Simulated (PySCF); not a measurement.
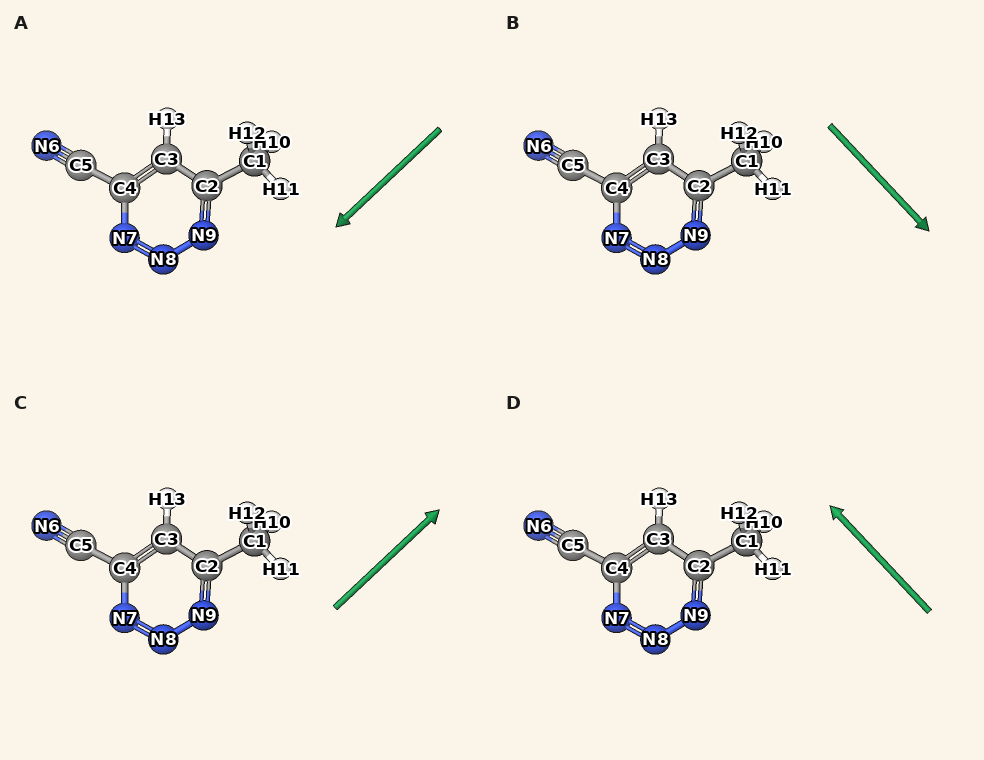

The same molecule four times, each with an arrow. Computed geometry: GFN2-xTB optimisation. No frequency run is at hand to confirm it as a minimum. Properties computed with B3LYP/pcJ-1, gas phase (PySCF 2.14.0).

### Which arrow points along the dipole moment, from the negative to the positive end?

C. The dipole moment is 5.53 D; it points from the side of N6, N7 to the side of H10, H12 (the outermost atoms at the two ends).

The B3LYP/pcJ-1 indirect spin-spin coupling run behind this (13 atoms in its input) took 57 s on one thread (processor not recorded).
